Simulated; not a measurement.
# Bands of P along high-symmetry lines

A single layer of P with a hexagonal cell, 1.2 Å from its lowest to its highest nuclei, with a = 3.214 Å in the plane. The plot shows bands calculated with the HSE06 functional (a plane-wave cutoff of 420 eV and 6 × 6 × 1 k-points). Dots are the computed points. Zero is the top of the valence band.

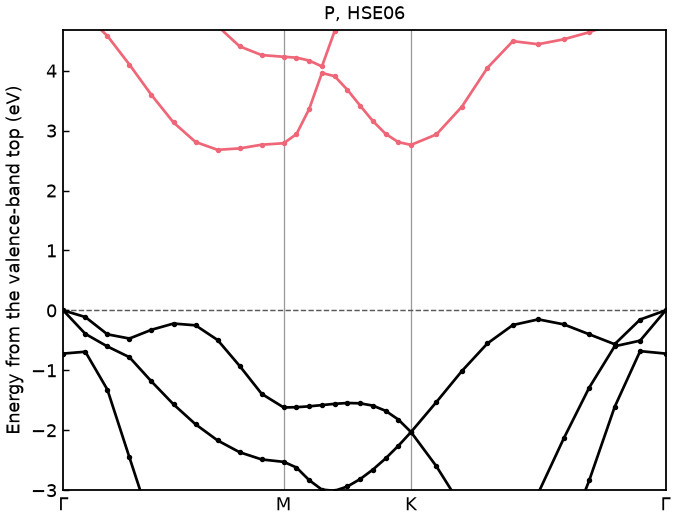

On the lines shown, the highest filled state is at Γ, the lowest empty one between M and Γ (about 30 % of the way from M). That makes an indirect gap of 2.68 eV. Vertical transitions start at 3.06 eV, between M and Γ (about 40 % of the way from M).

Run time: 54 s on 12 threads of Arm Neoverse N1, shared host (SCF and bands, HSE06, P, 2 atoms, k-mesh 6×6×1, cutoff 420 eV).
